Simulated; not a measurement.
H₂O···CO (SMILES O.[C-]#[O+])

Input file:

```
crystal:
  periodic: [false, false, false]
  atoms:
    - {symbol: O, position_ang: [-0.274845, -0.022194, -1.651791]}
    - {symbol: H, position_ang: [-0.170972, -0.020918, -0.695378]}
    - {symbol: H, position_ang: [0.611736, -0.132898, -2.000592]}
    - {symbol: C, position_ang: [-0.055954, 0.056249, 1.614631]}
    - {symbol: O, position_ang: [-0.109964, 0.119760, 2.733031]}
basis:
  gaussian: {orbitals: "def2-TZVPPD.json"}
hamiltonian: {xc: pbe0, dispersion: d4}
output: {orbitals: {seedname: orbitals}}
```

Launched as:

```sh
dft run in.yaml --threads 2 --pin off --events-out ev --progress --plain --max-ram 5222MiB
```

Geometry: PBE0-D4/def2-TZVP.

These are results of an electronic-structure code, RKS PBE0-D4/def2-TZVPPD, not measurements.

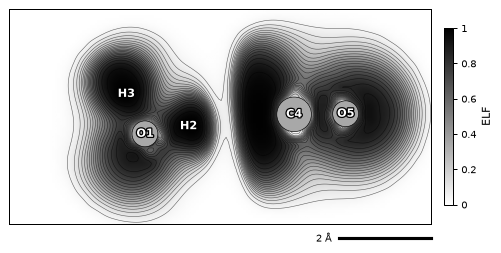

Figure 1. ELF on the molecular plane. Grey discs cover the atomic cores.

Interpret the plot.

The section cuts through O, H and C sites. C4···H2 (2.31 Å): the ELF dips to about 0.05 between them. C–O (1.12 Å): the ELF peaks at about 0.90 between the atoms; a multiple bond. O–H (0.96 Å): the ELF climbs to about 1 towards the hydrogen, as it does in any bond to H; an ordinary covalent bond to hydrogen. The ELF also peaks beside O1 and O5, away from the bonds: lone-pair regions.

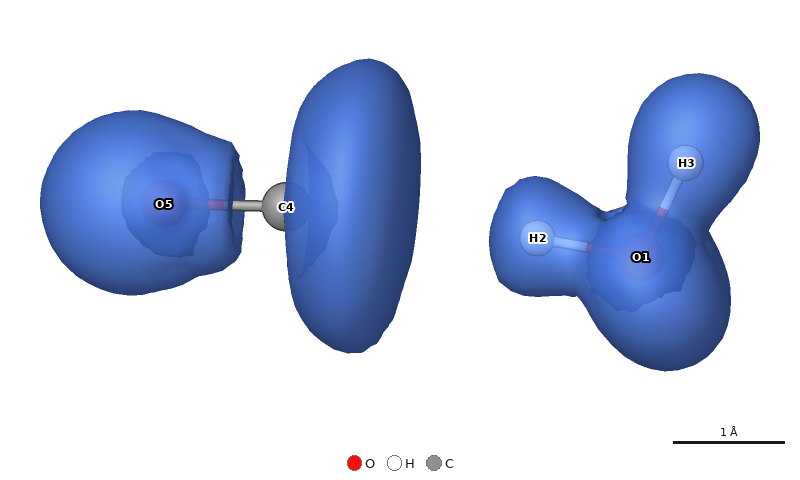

Figure 2. Isosurface of the ELF at 0.75 (blue), seen across its widest extent. Core shells and regions of very low density are left out.

Where are the electrons localised?

The ELF exceeds this value in one region on O in which the atom's valence shell and bonds are merged, one lobe on C, pointing away from the bonds (lone pairs) and one joined region spread over several atoms (H, O), in which their bonds and any lone pairs are merged.

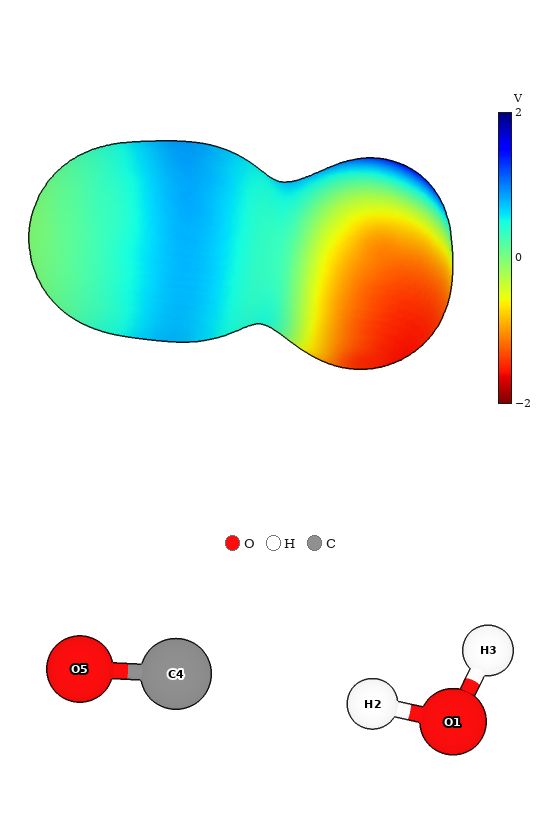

Figure 3. The molecular electrostatic potential painted on the density surface at 0.001 e/bohr³, seen at a tilt; the colour scale runs from red (negative) to blue (positive). The bare structure is drawn below in the same view.

Describe the electrostatic potential map.

The most negative region (about −1.6 V, or −37 kcal/mol for a unit charge) lies over O1, the most positive (about +1.7 V, or +39 kcal/mol for a unit charge) over H3. O1 is a likely acceptor of a hydrogen bond.

Timing: the PBE0-D4/def2-TZVPPD run behind this (5 atoms in its input) took 1.1 s of wall time on 2 threads of Arm Neoverse V1. The host was shared, and the program was a development build.
